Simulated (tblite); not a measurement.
**Geometry relaxation of C$_{3}$H$_{13}$NOSi$_{3}$ (part 1 of 2)**

System: C$_{3}$H$_{13}$NOSi$_{3}$.
Method: GFN2-xTB geometry optimisation, gas phase (tblite 0.8.0).

It belongs to a series of runs on one base structure; here: H on Si replaced by CH3.

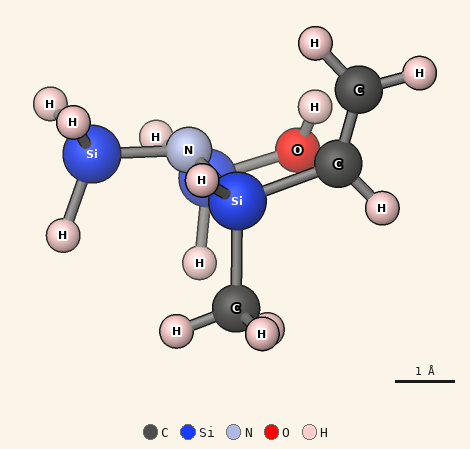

Fig. 1: The starting structure (ball-and-stick view, seen at a tilt). Bond lengths as drawn: C–C 1.34 Å, C–H 1.08 to 1.10 Å, C–Si 1.85 Å, H–O 0.97 Å, H–Si 1.47 to 1.49 Å, N–Si 1.69 to 1.70 Å and O–Si 1.65 Å.

Results in brief

```tsv
quantity	value
outcome	converged
total energy	−688.6367 eV
hardware	1 CPU thread, shared host
wall time	2.2 s
peak memory	0.18 GiB
```

The input
```
{"job": {"kind": "relax", "xc": "GFN2-xTB", "basis": "xTB"}, "charge": 0, "multiplicity": 1}
C      2.399400     1.756800     0.139500
C      1.974400     0.610700    -0.413200
Si     0.686300    -0.517600     0.290300
C      0.550200    -2.073800    -0.702200
N     -0.741400     0.378500     0.529500
Si    -1.724400    -0.357600     1.686600
Si    -1.652400     0.647200    -0.864700
O     -0.793600     1.719100    -1.777600
H      3.171700     2.348200    -0.335600
H      1.970800     2.141500     1.073700
H      2.417800     0.254100    -1.332400
H      1.196200    -0.890600     1.624100
H      0.309700    -1.889700    -1.735100
H     -0.210700    -2.753300    -0.295800
H      1.498500    -2.615200    -0.667800
H     -2.906900     0.488600     1.981700
H     -0.976400    -0.483300     2.968100
H     -2.158800    -1.705300     1.233900
H     -1.891500    -0.603400    -1.607200
H     -2.938500     1.287500    -0.526900
H     -0.189400     2.274500    -1.269300
```

The first line tells a small driver script what to run in tblite; the rest is the geometry in Å.

Command:
```bash
OMP_NUM_THREADS=1 python <driver script> task.json out
```

What the program printed
```
step      E/eV     max force
  0    -687.94093    2.790
  1    -688.15892    1.043
  2    -688.21567    0.823
  3    -688.25309    0.671
  4    -688.30587    0.640
  5    -688.34162    0.471
  6    -688.36334    0.408
  7    -688.38233    0.370
  8    -688.40312    0.400
  9    -688.42666    0.430
 10    -688.45064    0.347
 11    -688.47090    0.306
 12    -688.48390    0.319
 13    -688.49189    0.243
 14    -688.49845    0.173
 15    -688.50528    0.167
 16    -688.51230    0.210
 17    -688.51819    0.201
 18    -688.52204    0.116
 19    -688.52449    0.110
 20    -688.52676    0.111
 21    -688.52972    0.192
 22    -688.53326    0.221
 23    -688.53666    0.167
 24    -688.53931    0.104
 25    -688.54134    0.097
 26    -688.54320    0.107
 27    -688.54526    0.123
 28    -688.54737    0.119
 29    -688.54938    0.107
 30    -688.55150    0.136
 31    -688.55394    0.147
 32    -688.55623    0.133
 33    -688.55805    0.123
 34    -688.55959    0.083
 35    -688.56120    0.099
 36    -688.56305    0.111
 37    -688.56495    0.097
 38    -688.56650    0.093
 39    -688.56772    0.077
 40    -688.56898    0.083
 41    -688.57029    0.087
 42    -688.57142    0.070
 43    -688.57232    0.062
 44    -688.57301    0.065
 45    -688.57364    0.063
 46    -688.57430    0.064
 47    -688.57504    0.058
 48    -688.57579    0.072
 49    -688.57640    0.070
 50    -688.57678    0.041
 51    -688.57707    0.035
 52    -688.57735    0.045
 53    -688.57767    0.054
 54    -688.57793    0.042
 55    -688.57811    0.043
 56    -688.57829    0.039
 57    -688.57857    0.048
 58    -688.57898    0.058
 59    -688.57943    0.043
 60    -688.57975    0.037
 61    -688.57999    0.038
 62    -688.58028    0.055
 63    -688.58079    0.070
 64    -688.58150    0.094
 65    -688.58220    0.079
 66    -688.58276    0.117
 67    -688.58334    0.066
 68    -688.58402    0.067
 69    -688.58493    0.063
 70    -688.58587    0.057
 71    -688.58636    0.045
 72    -688.58668    0.040
 73    -688.58662    0.201
 74    -688.58726    0.056
 75    -688.58758    0.044
 76    -688.58804    0.070
 77    -688.58830    0.041
 78    -688.58862    0.046
 79    -688.58903    0.044
 80    -688.58940    0.041
 81    -688.58969    0.031
 82    -688.58998    0.041
 83    -688.59040    0.056
 84    -688.59104    0.085
 85    -688.59180    0.074
 86    -688.59238    0.071
 87    -688.59268    0.073
 88    -688.59290    0.047
 89    -688.59316    0.051
 90    -688.59402    0.054
 91    -688.59454    0.043
 92    -688.59515    0.054
 93    -688.59570    0.056
 94    -688.59658    0.061
 95    -688.59782    0.071
 96    -688.59902    0.068
 97    -688.59952    0.139
 98    -688.60065    0.070
 99    -688.60144    0.050
100    -688.60282    0.064
101    -688.60402    0.053
102    -688.60495    0.074
103    -688.60543    0.080
104    -688.60585    0.061
105    -688.60628    0.043
106    -688.60692    0.040
107    -688.60720    0.046
108    -688.60754    0.041
109    -688.60788    0.044
110    -688.60826    0.043
111    -688.60865    0.053
112    -688.60902    0.042
113    -688.60933    0.046
114    -688.60960    0.045
115    -688.60988    0.050
116    -688.61015    0.052
117    -688.61037    0.045
118    -688.61057    0.026
119    -688.61076    0.027
120    -688.61090    0.031
121    -688.61114    0.040
122    -688.61141    0.038
123    -688.61170    0.030
124    -688.61197    0.042
125    -688.61221    0.047
126    -688.61247    0.044
127    -688.61280    0.064
128    -688.61325    0.049
129    -688.61376    0.045
130    -688.61426    0.042
131    -688.61457    0.036
132    -688.61493    0.039
133    -688.61529    0.053
134    -688.61588    0.052
135    -688.61650    0.065
136    -688.61706    0.045
137    -688.61734    0.067
138    -688.61760    0.064
139    -688.61787    0.031
140    -688.61811    0.035
141    -688.61845    0.027
142    -688.61862    0.034
143    -688.61882    0.031
144    -688.61911    0.029
145    -688.61945    0.033
146    -688.61972    0.040
147    -688.61996    0.040
148    -688.62020    0.031
149    -688.62049    0.030
150    -688.62079    0.031
151    -688.62116    0.034
152    -688.62154    0.040
153    -688.62194    0.054
154    -688.62242    0.051
155    -688.62305    0.044
156    -688.62365    0.072
157    -688.62430    0.057
158    -688.62485    0.059
159    -688.62559    0.064
160    -688.62655    0.064
161    -688.62788    0.084
162    -688.62908    0.065
163    -688.62981    0.082
164    -688.63017    0.044
165    -688.63046    0.091
166    -688.63084    0.062
167    -688.63122    0.036
168    -688.63158    0.043
169    -688.63179    0.031
170    -688.63206    0.026
171    -688.63220    0.030
172    -688.63234    0.026
173    -688.63246    0.019
174    -688.63259    0.021
175    -688.63272    0.026
176    -688.63286    0.041
177    -688.63301    0.036
178    -688.63318    0.037
179    -688.63338    0.041
180    -688.63358    0.041
181    -688.63377    0.046
182    -688.63397    0.039
183    -688.63417    0.039
184    -688.63440    0.038
185    -688.63468    0.051
186    -688.63498    0.063
187    -688.63529    0.057
188    -688.63558    0.035
189    -688.63579    0.032
190    -688.63592    0.025
191    -688.63600    0.040
192    -688.63608    0.020
193    -688.63618    0.015
194    -688.63625    0.021
195    -688.63633    0.023
196    -688.63642    0.023
197    -688.63650    0.017
198    -688.63655    0.014
199    -688.63659    0.013
200    -688.63662    0.011
201    -688.63664    0.010
202    -688.63667    0.009
```

Trajectory as extended XYZ (Å, eV, eV/Å), 10 of the 203 frames kept, from step=0 to step=202
```
21
Properties=species:S:1:pos:R:3:forces:R:3 step=0 energy=-687.94093
C     2.3994    1.7568    0.1395   -0.4280  -0.6710  -0.2790
C     1.9744    0.6107   -0.4132    0.6010   1.1530   0.0920
Si    0.6863   -0.5176    0.2903    1.5450  -0.1570   0.9730
C     0.5502   -2.0738   -0.7022   -0.0350  -1.2030  -0.1100
N    -0.7414    0.3785    0.5295    0.0810   0.3000   0.6030
Si   -1.7244   -0.3576    1.6866   -1.3880  -0.8000   2.2840
Si   -1.6524    0.6472   -0.8647   -0.9560   1.2360  -2.1830
O    -0.7936    1.7191   -1.7776   -0.0730  -0.2900   0.5180
H     3.1717    2.3482   -0.3356   -0.0650   0.0320   0.1800
H     1.9708    2.1415    1.0737    0.2570  -0.2670  -0.5790
H     2.4178    0.2541   -1.3324    0.2340   0.2710  -0.0650
H     1.1962   -0.8906    1.6241   -0.0850  -0.0110   0.0900
H     0.3097   -1.8897   -1.7351   -0.0520   0.0190  -0.3190
H    -0.2107   -2.7533   -0.2958    0.1980   0.2290  -0.1440
H     1.4985   -2.6152   -0.6678   -0.1560   0.0630  -0.0850
H    -2.9069    0.4886    1.9817    0.3430  -0.2090  -0.2160
H    -0.9764   -0.4833    2.9681   -0.1430   0.0380  -0.4900
H    -2.1588   -1.7053    1.2339    0.0180   0.3000   0.1630
H    -1.8915   -0.6034   -1.6072    0.0480   0.3350  -0.0690
H    -2.9385    1.2875   -0.5269    0.2590  -0.1270  -0.0210
H    -0.1894    2.2745   -1.2693   -0.2010  -0.2420  -0.3430
21
Properties=species:S:1:pos:R:3:forces:R:3 step=22 energy=-688.53326
C     2.3891    1.7852    0.0991   -0.0080   0.0500   0.0070
C     1.9886    0.6492   -0.4443   -0.0380  -0.0850  -0.0380
Si    0.7637   -0.5493    0.3398   -0.1510  -0.1510   0.0580
C     0.6277   -2.1251   -0.7114    0.0370  -0.0350  -0.0140
N    -0.8641    0.0896    0.5001   -0.0640   0.0290   0.0010
Si   -1.8462   -0.4551    1.8352    0.0100   0.0520   0.0160
Si   -1.6607    0.6935   -0.9361   -0.0110  -0.0040   0.0170
O    -0.6895    1.6645   -1.8028    0.0010  -0.0610   0.1190
H     3.1294    2.4200   -0.3605    0.0480   0.0760  -0.0320
H     1.9916    2.1301    1.0381   -0.0390   0.0280   0.0590
H     2.4371    0.3443   -1.3791    0.0150   0.0270  -0.1090
H     1.2316   -0.8221    1.7071   -0.0110  -0.0260   0.0100
H     0.3663   -1.8832   -1.7390    0.0240  -0.0010   0.0350
H    -0.1605   -2.7642   -0.3180    0.0960   0.0110  -0.0270
H     1.5515   -2.6958   -0.7289   -0.0230  -0.0020   0.0110
H    -2.9360    0.5041    2.0179    0.0340  -0.0120  -0.0250
H    -0.9981   -0.4881    3.0280    0.0050   0.0130  -0.0470
H    -2.4015   -1.7927    1.5842    0.0130   0.0240  -0.0170
H    -1.9667   -0.3570   -1.9056    0.0000   0.0500   0.0240
H    -2.8564    1.3899   -0.4607    0.0730   0.0390  -0.0400
H    -0.1059    2.2790   -1.3637   -0.0090  -0.0220  -0.0080
21
Properties=species:S:1:pos:R:3:forces:R:3 step=45 energy=-688.57364
C     2.2708    1.7751    0.0843   -0.0010   0.0200  -0.0050
C     1.8932    0.6318   -0.4659   -0.0220  -0.0190   0.0020
Si    0.7312   -0.6250    0.3413   -0.0240   0.0460  -0.0080
C     0.7272   -2.1891   -0.7329    0.0060  -0.0060   0.0250
N    -0.8892    0.0352    0.4923    0.0030  -0.0090   0.0140
Si   -1.8740   -0.4212    1.8553    0.0160   0.0040  -0.0090
Si   -1.6381    0.7454   -0.9193    0.0380   0.0130   0.0490
O    -0.5739    1.6274   -1.7658   -0.0070  -0.0160  -0.0370
H     2.9311    2.4727   -0.4125    0.0020  -0.0030   0.0150
H     1.9364    2.0680    1.0680   -0.0060  -0.0250  -0.0290
H     2.2675    0.3914   -1.4552   -0.0030   0.0330   0.0380
H     1.1850   -0.9035    1.7118    0.0070   0.0030  -0.0130
H     0.4818   -1.9576   -1.7657   -0.0070   0.0000   0.0190
H    -0.0032   -2.9049   -0.3699   -0.0190  -0.0160  -0.0100
H     1.6975   -2.6750   -0.7208    0.0210  -0.0100  -0.0210
H    -2.9348    0.5734    2.0112    0.0160  -0.0130  -0.0280
H    -1.0082   -0.4257    3.0354   -0.0040   0.0010  -0.0120
H    -2.4558   -1.7554    1.6538   -0.0030   0.0210  -0.0070
H    -2.0663   -0.2600   -1.8862    0.0150   0.0280  -0.0090
H    -2.7200    1.6000   -0.4409   -0.0320  -0.0040   0.0370
H     0.0327    2.2140   -1.3185    0.0050  -0.0470  -0.0100
21
Properties=species:S:1:pos:R:3:forces:R:3 step=67 energy=-688.58334
C     2.2214    1.7937    0.1024    0.0080  -0.0070  -0.0090
C     1.8681    0.6553   -0.4755    0.0410  -0.0070   0.0380
Si    0.7362   -0.6293    0.3294    0.0110  -0.0430  -0.0020
C     0.7469   -2.2052   -0.7291   -0.0190  -0.0040  -0.0050
N    -0.8819    0.0228    0.4794    0.0090   0.0280  -0.0020
Si   -1.8735   -0.4181    1.8404    0.0090  -0.0190  -0.0010
Si   -1.6423    0.7721   -0.9045   -0.0410   0.0220  -0.0150
O    -0.5773    1.6081   -1.7925    0.0560   0.0000   0.0330
H     2.8775    2.5121   -0.3679    0.0000   0.0190  -0.0060
H     1.8712    2.0537    1.0888   -0.0070   0.0010  -0.0100
H     2.2601    0.4381   -1.4622   -0.0040   0.0110   0.0050
H     1.2107   -0.8968    1.6948   -0.0050   0.0090   0.0000
H     0.4539   -1.9815   -1.7513    0.0070  -0.0210  -0.0050
H     0.0444   -2.9353   -0.3386   -0.0030   0.0020  -0.0040
H     1.7264   -2.6745   -0.7555   -0.0150   0.0480   0.0000
H    -2.9195    0.5929    1.9816    0.0000  -0.0260   0.0040
H    -1.0055   -0.4220    3.0174   -0.0040  -0.0180   0.0090
H    -2.4665   -1.7451    1.6273   -0.0030   0.0210   0.0160
H    -2.1715   -0.2038   -1.8518    0.0080  -0.0150  -0.0010
H    -2.6650    1.6652   -0.3689   -0.0130   0.0310   0.0000
H     0.1771    2.0147   -1.3643   -0.0350  -0.0330  -0.0450
```

Hardware used: one thread of Arm Neoverse V1. The machine was shared with other jobs.
